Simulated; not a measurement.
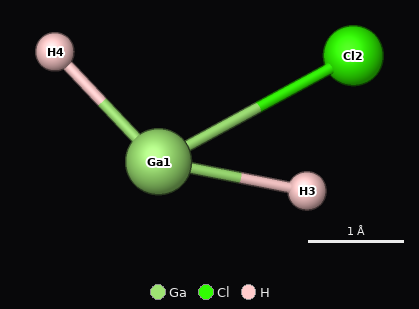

Figure 1. The input geometry (ball-and-stick view, seen at a tilt; atoms are numbered from 1 in the order of the input). Sticks mark near contacts.

## Run report: GaH2Cl, molecular dynamics (part 1 of 4)

GaH2Cl, computed with RKS r2SCAN/def2-SVP.

It belongs to a series of runs on one base structure; here: dynamics from the highest image of the converged band. Figures and captions count atoms from 1; the log counts them from 0 in places.

Input:
```yaml
crystal:
  periodic: [false, false, false]
  atoms:
    - { symbol: Ga, position_ang: [0.248228, 0.0, -0.577545] }
    - { symbol: Cl, position_ang: [1.30894, 0.0, 1.797876] }
    - { symbol: H, position_ang: [1.720733, 0.0, 0.216738] }
    - { symbol: H, position_ang: [-1.3203, 0.0, -0.306869] }
basis:
  gaussian: { orbitals: def2-SVP }
hamiltonian:
  xc: r2scan
md:
  timestep: 0.5
  n_steps: 200
  ensemble: nve
  temperature: 100.0
  initial_velocities: maxwell_boltzmann
  seed: 9501
```

Machine: 1 thread of Intel Xeon @ 2.50GHz (Skylake/Cascade Lake), 32 GiB of memory available, shared host.

Launched with:
```bash
dft run input.yaml --threads 1 --pin off --max-ram 2048MiB --backend cpu --events-out ev --progress --plain --runs-dir out
```

Output:
```
Engine: dft, x86_64-unknown-linux-gnu
Functional definition: r2SCAN
  parameter k0 = 0.174
  parameter k1 = 0.065
  parameter a1 = 4.9479
  exchange = r2scan_x(k0 = k0, k1 = k1, a1 = a1)
  correlation = r2scan_c
666 factors; their error is unknown
mean field evaluation 1: about -64919.2961 eV, gradient 2.4e1 eV
mean field evaluation 2: about -64915.5040 eV, gradient 4.4e1 eV
mean field evaluation 4: about -64920.3571 eV, gradient 2.4e0 eV
mean field evaluation 8: about -64920.3389 eV, gradient 6.5e-2 eV
mean field -64920.33890032 eV, -2385.7784500007 hartree, gradient 6.3e-5 eV, S^2 0.000000; 0 other end points of the search recorded, 0 dependent functions left out
the calculation of the forces begins
reference -64920.33890935 eV, -2385.7784503323 hartree; 25, 25 occupied and 35, 35 virtual orbitals, 666 factors
md step     0: t =     0.00 fs  T =   100.0 K  F+E_penalty+E_count = -64920.33890032 eV  E_kin = 0.025852 eV  conserved = -64920.31304832 eV  (28 SCF iters)
these checks for a lower state are left out or cut short: starts, cluster_reference, orbital_swaps, neighbouring_geometries, increment
666 factors; their error is unknown
mean field evaluation 16: about -64920.3766 eV, gradient 4.0e-1 eV
mean field -64920.33849478 eV, -2385.7784350971 hartree, gradient 7.8e-5 eV, S^2 0.000000; 0 other end points of the search recorded, 0 dependent functions left out
the calculation of the forces begins
reference -64920.33850380 eV, -2385.7784354288 hartree; 25, 25 occupied and 35, 35 virtual orbitals, 666 factors
md step     1: t =     0.50 fs  T =    98.4 K  F+E_penalty+E_count = -64920.33849478 eV  E_kin = 0.025446 eV  conserved = -64920.31304859 eV  (27 SCF iters)
[... from here on the SCF iterations and repeated set-up lines of each step are left out, up to the last step ...]
md step     2: t =     1.00 fs  T =    93.7 K  F+E_penalty+E_count = -64920.33727699 eV  E_kin = 0.024233 eV  conserved = -64920.31304405 eV  (28 SCF iters)
md step     3: t =     1.50 fs  T =    86.2 K  F+E_penalty+E_count = -64920.33532788 eV  E_kin = 0.022293 eV  conserved = -64920.31303502 eV  (27 SCF iters)
md step     4: t =     2.00 fs  T =    76.5 K  F+E_penalty+E_count = -64920.33280041 eV  E_kin = 0.019779 eV  conserved = -64920.31302170 eV  (27 SCF iters)
md step     5: t =     2.50 fs  T =    65.4 K  F+E_penalty+E_count = -64920.32991164 eV  E_kin = 0.016906 eV  conserved = -64920.31300558 eV  (27 SCF iters)
md step     6: t =     3.00 fs  T =    53.9 K  F+E_penalty+E_count = -64920.32692447 eV  E_kin = 0.013937 eV  conserved = -64920.31298789 eV  (28 SCF iters)
md step     7: t =     3.50 fs  T =    43.1 K  F+E_penalty+E_count = -64920.32412517 eV  E_kin = 0.011155 eV  conserved = -64920.31297039 eV  (27 SCF iters)
md step     8: t =     4.00 fs  T =    34.2 K  F+E_penalty+E_count = -64920.32179408 eV  E_kin = 0.008840 eV  conserved = -64920.31295382 eV  (27 SCF iters)
md step     9: t =     4.50 fs  T =    28.0 K  F+E_penalty+E_count = -64920.32018082 eV  E_kin = 0.007239 eV  conserved = -64920.31294217 eV  (27 SCF iters)
md step    10: t =     5.00 fs  T =    25.3 K  F+E_penalty+E_count = -64920.31947005 eV  E_kin = 0.006534 eV  conserved = -64920.31293573 eV  (23 SCF iters)
md step    11: t =     5.50 fs  T =    26.4 K  F+E_penalty+E_count = -64920.31976438 eV  E_kin = 0.006829 eV  conserved = -64920.31293528 eV  (24 SCF iters)
md step    12: t =     6.00 fs  T =    31.4 K  F+E_penalty+E_count = -64920.32107067 eV  E_kin = 0.008130 eV  conserved = -64920.31294074 eV  (23 SCF iters)
md step    13: t =     6.50 fs  T =    40.0 K  F+E_penalty+E_count = -64920.32329972 eV  E_kin = 0.010348 eV  conserved = -64920.31295180 eV  (28 SCF iters)
md step    14: t =     7.00 fs  T =    51.5 K  F+E_penalty+E_count = -64920.32627554 eV  E_kin = 0.013309 eV  conserved = -64920.31296698 eV  (27 SCF iters)
md step    15: t =     7.50 fs  T =    64.9 K  F+E_penalty+E_count = -64920.32975711 eV  E_kin = 0.016773 eV  conserved = -64920.31298445 eV  (28 SCF iters)
md step    16: t =     8.00 fs  T =    79.2 K  F+E_penalty+E_count = -64920.33346646 eV  E_kin = 0.020464 eV  conserved = -64920.31300221 eV  (27 SCF iters)
md step    17: t =     8.50 fs  T =    93.2 K  F+E_penalty+E_count = -64920.33712171 eV  E_kin = 0.024102 eV  conserved = -64920.31301937 eV  (27 SCF iters)
md step    18: t =     9.00 fs  T =   106.1 K  F+E_penalty+E_count = -64920.34046421 eV  E_kin = 0.027432 eV  conserved = -64920.31303197 eV  (27 SCF iters)
md step    19: t =     9.50 fs  T =   117.0 K  F+E_penalty+E_count = -64920.34329256 eV  E_kin = 0.030253 eV  conserved = -64920.31303986 eV  (27 SCF iters)
md step    20: t =    10.00 fs  T =   125.5 K  F+E_penalty+E_count = -64920.34547854 eV  E_kin = 0.032436 eV  conserved = -64920.31304228 eV  (28 SCF iters)
md step    21: t =    10.50 fs  T =   131.3 K  F+E_penalty+E_count = -64920.34698049 eV  E_kin = 0.033941 eV  conserved = -64920.31303909 eV  (27 SCF iters)
md step    22: t =    11.00 fs  T =   134.7 K  F+E_penalty+E_count = -64920.34784679 eV  E_kin = 0.034816 eV  conserved = -64920.31303045 eV  (28 SCF iters)
md step    23: t =    11.50 fs  T =   136.1 K  F+E_penalty+E_count = -64920.34821205 eV  E_kin = 0.035195 eV  conserved = -64920.31301710 eV  (27 SCF iters)
md step    24: t =    12.00 fs  T =   136.5 K  F+E_penalty+E_count = -64920.34828655 eV  E_kin = 0.035287 eV  conserved = -64920.31299998 eV  (27 SCF iters)
md step    25: t =    12.50 fs  T =   136.8 K  F+E_penalty+E_count = -64920.34834150 eV  E_kin = 0.035361 eV  conserved = -64920.31298031 eV  (27 SCF iters)
md step    26: t =    13.00 fs  T =   138.2 K  F+E_penalty+E_count = -64920.34869115 eV  E_kin = 0.035732 eV  conserved = -64920.31295899 eV  (27 SCF iters)
md step    27: t =    13.50 fs  T =   142.1 K  F+E_penalty+E_count = -64920.34967519 eV  E_kin = 0.036738 eV  conserved = -64920.31293727 eV  (27 SCF iters)
md step    28: t =    14.00 fs  T =   149.8 K  F+E_penalty+E_count = -64920.35164048 eV  E_kin = 0.038724 eV  conserved = -64920.31291614 eV  (27 SCF iters)
md step    29: t =    14.50 fs  T =   162.6 K  F+E_penalty+E_count = -64920.35492491 eV  E_kin = 0.042028 eV  conserved = -64920.31289650 eV  (27 SCF iters)
md step    30: t =    15.00 fs  T =   181.7 K  F+E_penalty+E_count = -64920.35984308 eV  E_kin = 0.046964 eV  conserved = -64920.31287896 eV  (26 SCF iters)
md step    31: t =    15.50 fs  T =   208.1 K  F+E_penalty+E_count = -64920.36667531 eV  E_kin = 0.053811 eV  conserved = -64920.31286449 eV  (26 SCF iters)
md step    32: t =    16.00 fs  T =   242.9 K  F+E_penalty+E_count = -64920.37565694 eV  E_kin = 0.062804 eV  conserved = -64920.31285296 eV  (26 SCF iters)
md step    33: t =    16.50 fs  T =   286.7 K  F+E_penalty+E_count = -64920.38697408 eV  E_kin = 0.074129 eV  conserved = -64920.31284519 eV  (26 SCF iters)
md step    34: t =    17.00 fs  T =   340.1 K  F+E_penalty+E_count = -64920.40075820 eV  E_kin = 0.087917 eV  conserved = -64920.31284107 eV  (27 SCF iters)
md step    35: t =    17.50 fs  T =   403.2 K  F+E_penalty+E_count = -64920.41708685 eV  E_kin = 0.104247 eV  conserved = -64920.31284017 eV  (26 SCF iters)
md step    36: t =    18.00 fs  T =   476.4 K  F+E_penalty+E_count = -64920.43598916 eV  E_kin = 0.123147 eV  conserved = -64920.31284252 eV  (26 SCF iters)
md step    37: t =    18.50 fs  T =   559.4 K  F+E_penalty+E_count = -64920.45745375 eV  E_kin = 0.144608 eV  conserved = -64920.31284549 eV  (26 SCF iters)
md step    38: t =    19.00 fs  T =   652.2 K  F+E_penalty+E_count = -64920.48145453 eV  E_kin = 0.168605 eV  conserved = -64920.31284919 eV  (26 SCF iters)
md step    39: t =    19.50 fs  T =   754.8 K  F+E_penalty+E_count = -64920.50797684 eV  E_kin = 0.195127 eV  conserved = -64920.31285010 eV  (27 SCF iters)
md step    40: t =    20.00 fs  T =   867.3 K  F+E_penalty+E_count = -64920.53706585 eV  E_kin = 0.224222 eV  conserved = -64920.31284395 eV  (26 SCF iters)
md step    41: t =    20.50 fs  T =   990.5 K  F+E_penalty+E_count = -64920.56888407 eV  E_kin = 0.256058 eV  conserved = -64920.31282652 eV  (26 SCF iters)
md step    42: t =    21.00 fs  T =  1125.6 K  F+E_penalty+E_count = -64920.60377373 eV  E_kin = 0.290979 eV  conserved = -64920.31279455 eV  (27 SCF iters)
md step    43: t =    21.50 fs  T =  1274.8 K  F+E_penalty+E_count = -64920.64230669 eV  E_kin = 0.329560 eV  conserved = -64920.31274675 eV  (26 SCF iters)
md step    44: t =    22.00 fs  T =  1441.3 K  F+E_penalty+E_count = -64920.68529991 eV  E_kin = 0.372614 eV  conserved = -64920.31268617 eV  (26 SCF iters)
md step    45: t =    22.50 fs  T =  1629.1 K  F+E_penalty+E_count = -64920.73377015 eV  E_kin = 0.421150 eV  conserved = -64920.31262053 eV  (26 SCF iters)
md step    46: t =    23.00 fs  T =  1842.2 K  F+E_penalty+E_count = -64920.78880639 eV  E_kin = 0.476241 eV  conserved = -64920.31256585 eV  (26 SCF iters)
md step    47: t =    23.50 fs  T =  2084.2 K  F+E_penalty+E_count = -64920.85134403 eV  E_kin = 0.538802 eV  conserved = -64920.31254228 eV  (26 SCF iters)
md step    48: t =    24.00 fs  T =  2356.9 K  F+E_penalty+E_count = -64920.92187870 eV  E_kin = 0.609309 eV  conserved = -64920.31256985 eV  (28 SCF iters)
md step    49: t =    24.50 fs  T =  2659.5 K  F+E_penalty+E_count = -64921.00018439 eV  E_kin = 0.687522 eV  conserved = -64920.31266259 eV  (28 SCF iters)
md step    50: t =    25.00 fs  T =  2987.4 K  F+E_penalty+E_count = -64921.08512292 eV  E_kin = 0.772299 eV  conserved = -64920.31282435 eV  (28 SCF iters)
md step    51: t =    25.50 fs  T =  3332.7 K  F+E_penalty+E_count = -64921.17461221 eV  E_kin = 0.861568 eV  conserved = -64920.31304390 eV  (28 SCF iters)
md step    52: t =    26.00 fs  T =  3684.4 K  F+E_penalty+E_count = -64921.26580162 eV  E_kin = 0.952503 eV  conserved = -64920.31329843 eV  (28 SCF iters)
md step    53: t =    26.50 fs  T =  4030.0 K  F+E_penalty+E_count = -64921.35539721 eV  E_kin = 1.041836 eV  conserved = -64920.31356076 eV  (28 SCF iters)
md step    54: t =    27.00 fs  T =  4356.6 K  F+E_penalty+E_count = -64921.44006825 eV  E_kin = 1.126269 eV  conserved = -64920.31379937 eV  (28 SCF iters)
md step    55: t =    27.50 fs  T =  4652.9 K  F+E_penalty+E_count = -64921.51686902 eV  E_kin = 1.202876 eV  conserved = -64920.31399339 eV  (25 SCF iters)
md step    56: t =    28.00 fs  T =  4910.3 K  F+E_penalty+E_count = -64921.58353431 eV  E_kin = 1.269406 eV  conserved = -64920.31412863 eV  (28 SCF iters)
md step    57: t =    28.50 fs  T =  5123.2 K  F+E_penalty+E_count = -64921.63865442 eV  E_kin = 1.324452 eV  conserved = -64920.31420265 eV  (28 SCF iters)
md step    58: t =    29.00 fs  T =  5289.7 K  F+E_penalty+E_count = -64921.68170184 eV  E_kin = 1.367483 eV  conserved = -64920.31421856 eV  (25 SCF iters)
md step    59: t =    29.50 fs  T =  5410.6 K  F+E_penalty+E_count = -64921.71294375 eV  E_kin = 1.398755 eV  conserved = -64920.31418913 eV  (27 SCF iters)
md step    60: t =    30.00 fs  T =  5489.5 K  F+E_penalty+E_count = -64921.73326275 eV  E_kin = 1.419137 eV  conserved = -64920.31412584 eV  (26 SCF iters)
md step    61: t =    30.50 fs  T =  5531.3 K  F+E_penalty+E_count = -64921.74398635 eV  E_kin = 1.429949 eV  conserved = -64920.31403697 eV  (26 SCF iters)
md step    62: t =    31.00 fs  T =  5542.3 K  F+E_penalty+E_count = -64921.74673317 eV  E_kin = 1.432794 eV  conserved = -64920.31393953 eV  (26 SCF iters)
md step    63: t =    31.50 fs  T =  5529.1 K  F+E_penalty+E_count = -64921.74321159 eV  E_kin = 1.429371 eV  conserved = -64920.31384086 eV  (26 SCF iters)
md step    64: t =    32.00 fs  T =  5498.1 K  F+E_penalty+E_count = -64921.73510160 eV  E_kin = 1.421357 eV  conserved = -64920.31374413 eV  (26 SCF iters)
md step    65: t =    32.50 fs  T =  5455.4 K  F+E_penalty+E_count = -64921.72399603 eV  E_kin = 1.410341 eV  conserved = -64920.31365542 eV  (26 SCF iters)
md step    66: t =    33.00 fs  T =  5406.7 K  F+E_penalty+E_count = -64921.71132740 eV  E_kin = 1.397748 eV  conserved = -64920.31357895 eV  (26 SCF iters)
md step    67: t =    33.50 fs  T =  5356.6 K  F+E_penalty+E_count = -64921.69831426 eV  E_kin = 1.384798 eV  conserved = -64920.31351595 eV  (26 SCF iters)
md step    68: t =    34.00 fs  T =  5309.0 K  F+E_penalty+E_count = -64921.68594315 eV  E_kin = 1.372476 eV  conserved = -64920.31346703 eV  (26 SCF iters)
md step    69: t =    34.50 fs  T =  5266.6 K  F+E_penalty+E_count = -64921.67496456 eV  E_kin = 1.361532 eV  conserved = -64920.31343215 eV  (26 SCF iters)
md step    70: t =    35.00 fs  T =  5231.6 K  F+E_penalty+E_count = -64921.66589388 eV  E_kin = 1.352482 eV  conserved = -64920.31341175 eV  (26 SCF iters)
md step    71: t =    35.50 fs  T =  5205.0 K  F+E_penalty+E_count = -64921.65901167 eV  E_kin = 1.345606 eV  conserved = -64920.31340536 eV  (26 SCF iters)
md step    72: t =    36.00 fs  T =  5187.1 K  F+E_penalty+E_count = -64921.65437299 eV  E_kin = 1.340961 eV  conserved = -64920.31341186 eV  (26 SCF iters)
md step    73: t =    36.50 fs  T =  5177.1 K  F+E_penalty+E_count = -64921.65182429 eV  E_kin = 1.338394 eV  conserved = -64920.31343051 eV  (26 SCF iters)
md step    74: t =    37.00 fs  T =  5173.9 K  F+E_penalty+E_count = -64921.65101852 eV  E_kin = 1.337558 eV  conserved = -64920.31346022 eV  (26 SCF iters)
md step    75: t =    37.50 fs  T =  5175.4 K  F+E_penalty+E_count = -64921.65143273 eV  E_kin = 1.337933 eV  conserved = -64920.31349950 eV  (26 SCF iters)
md step    76: t =    38.00 fs  T =  5178.9 K  F+E_penalty+E_count = -64921.65239392 eV  E_kin = 1.338848 eV  conserved = -64920.31354590 eV  (26 SCF iters)
md step    77: t =    38.50 fs  T =  5181.5 K  F+E_penalty+E_count = -64921.65311633 eV  E_kin = 1.339520 eV  conserved = -64920.31359646 eV  (25 SCF iters)
md step    78: t =    39.00 fs  T =  5179.9 K  F+E_penalty+E_count = -64921.65274655 eV  E_kin = 1.339099 eV  conserved = -64920.31364776 eV  (26 SCF iters)
md step    79: t =    39.50 fs  T =  5170.7 K  F+E_penalty+E_count = -64921.65041604 eV  E_kin = 1.336720 eV  conserved = -64920.31369581 eV  (26 SCF iters)
md step    80: t =    40.00 fs  T =  5150.7 K  F+E_penalty+E_count = -64921.64530467 eV  E_kin = 1.331569 eV  conserved = -64920.31373546 eV  (24 SCF iters)
md step    81: t =    40.50 fs  T =  5117.4 K  F+E_penalty+E_count = -64921.63671845 eV  E_kin = 1.322957 eV  conserved = -64920.31376172 eV  (26 SCF iters)
md step    82: t =    41.00 fs  T =  5068.9 K  F+E_penalty+E_count = -64921.62416892 eV  E_kin = 1.310400 eV  conserved = -64920.31376920 eV  (26 SCF iters)
md step    83: t =    41.50 fs  T =  5004.3 K  F+E_penalty+E_count = -64921.60745949 eV  E_kin = 1.293708 eV  conserved = -64920.31375110 eV  (26 SCF iters)
md step    84: t =    42.00 fs  T =  4924.5 K  F+E_penalty+E_count = -64921.58678517 eV  E_kin = 1.273083 eV  conserved = -64920.31370188 eV  (26 SCF iters)
md step    85: t =    42.50 fs  T =  4832.1 K  F+E_penalty+E_count = -64921.56281198 eV  E_kin = 1.249192 eV  conserved = -64920.31362028 eV  (26 SCF iters)
md step    86: t =    43.00 fs  T =  4731.6 K  F+E_penalty+E_count = -64921.53671321 eV  E_kin = 1.223206 eV  conserved = -64920.31350740 eV  (26 SCF iters)
md step    87: t =    43.50 fs  T =  4629.5 K  F+E_penalty+E_count = -64921.51017408 eV  E_kin = 1.196809 eV  conserved = -64920.31336480 eV  (26 SCF iters)
md step    88: t =    44.00 fs  T =  4534.1 K  F+E_penalty+E_count = -64921.48534758 eV  E_kin = 1.172144 eV  conserved = -64920.31320345 eV  (25 SCF iters)
md step    89: t =    44.50 fs  T =  4454.8 K  F+E_penalty+E_count = -64921.46470014 eV  E_kin = 1.151661 eV  conserved = -64920.31303936 eV  (25 SCF iters)
md step    90: t =    45.00 fs  T =  4401.5 K  F+E_penalty+E_count = -64921.45077028 eV  E_kin = 1.137877 eV  conserved = -64920.31289297 eV  (25 SCF iters)
md step    91: t =    45.50 fs  T =  4382.9 K  F+E_penalty+E_count = -64921.44584577 eV  E_kin = 1.133057 eV  conserved = -64920.31278926 eV  (26 SCF iters)
md step    92: t =    46.00 fs  T =  4405.2 K  F+E_penalty+E_count = -64921.45157869 eV  E_kin = 1.138827 eV  conserved = -64920.31275144 eV  (26 SCF iters)
md step    93: t =    46.50 fs  T =  4470.9 K  F+E_penalty+E_count = -64921.46862406 eV  E_kin = 1.155830 eV  conserved = -64920.31279418 eV  (26 SCF iters)
md step    94: t =    47.00 fs  T =  4577.9 K  F+E_penalty+E_count = -64921.49640340 eV  E_kin = 1.183483 eV  conserved = -64920.31291996 eV  (26 SCF iters)
md step    95: t =    47.50 fs  T =  4719.0 K  F+E_penalty+E_count = -64921.53306418 eV  E_kin = 1.219951 eV  conserved = -64920.31311328 eV  (25 SCF iters)
md step    96: t =    48.00 fs  T =  4882.9 K  F+E_penalty+E_count = -64921.57568066 eV  E_kin = 1.262331 eV  conserved = -64920.31334977 eV  (26 SCF iters)
md step    97: t =    48.50 fs  T =  5055.9 K  F+E_penalty+E_count = -64921.62063894 eV  E_kin = 1.307043 eV  conserved = -64920.31359592 eV  (25 SCF iters)
md step    98: t =    49.00 fs  T =  5223.3 K  F+E_penalty+E_count = -64921.66414310 eV  E_kin = 1.350323 eV  conserved = -64920.31381994 eV  (26 SCF iters)
md step    99: t =    49.50 fs  T =  5371.8 K  F+E_penalty+E_count = -64921.70271341 eV  E_kin = 1.388717 eV  conserved = -64920.31399626 eV  (26 SCF iters)
md step   100: t =    50.00 fs  T =  5490.7 K  F+E_penalty+E_count = -64921.73357761 eV  E_kin = 1.419465 eV  conserved = -64920.31411253 eV  (26 SCF iters)
md step   101: t =    50.50 fs  T =  5572.9 K  F+E_penalty+E_count = -64921.75487866 eV  E_kin = 1.440709 eV  conserved = -64920.31416925 eV  (25 SCF iters)
md step   102: t =    51.00 fs  T =  5614.8 K  F+E_penalty+E_count = -64921.76569964 eV  E_kin = 1.451526 eV  conserved = -64920.31417359 eV  (26 SCF iters)
md step   103: t =    51.50 fs  T =  5615.9 K  F+E_penalty+E_count = -64921.76596325 eV  E_kin = 1.451827 eV  conserved = -64920.31413660 eV  (25 SCF iters)
md step   104: t =    52.00 fs  T =  5578.6 K  F+E_penalty+E_count = -64921.75626090 eV  E_kin = 1.442190 eV  conserved = -64920.31407122 eV  (26 SCF iters)
md step   105: t =    52.50 fs  T =  5507.0 K  F+E_penalty+E_count = -64921.73765301 eV  E_kin = 1.423663 eV  conserved = -64920.31399029 eV  (25 SCF iters)
md step   106: t =    53.00 fs  T =  5406.0 K  F+E_penalty+E_count = -64921.71146744 eV  E_kin = 1.397561 eV  conserved = -64920.31390668 eV  (26 SCF iters)
md step   107: t =    53.50 fs  T =  5281.2 K  F+E_penalty+E_count = -64921.67911620 eV  E_kin = 1.365290 eV  conserved = -64920.31382615 eV  (26 SCF iters)
md step   108: t =    54.00 fs  T =  5137.8 K  F+E_penalty+E_count = -64921.64197193 eV  E_kin = 1.328217 eV  conserved = -64920.31375458 eV  (25 SCF iters)
md step   109: t =    54.50 fs  T =  4980.6 K  F+E_penalty+E_count = -64921.60128027 eV  E_kin = 1.287587 eV  conserved = -64920.31369331 eV  (24 SCF iters)
md step   110: t =    55.00 fs  T =  4813.9 K  F+E_penalty+E_count = -64921.55812494 eV  E_kin = 1.244482 eV  conserved = -64920.31364343 eV  (27 SCF iters)
```

Run time: the r2SCAN/def2-SVP dynamics run behind this (4 atoms in its input) took 11 min (wall time) on one thread of Intel Xeon Platinum 8259CL (Skylake/Cascade Lake). The machine was shared, so the time is rough. The program was a development build.
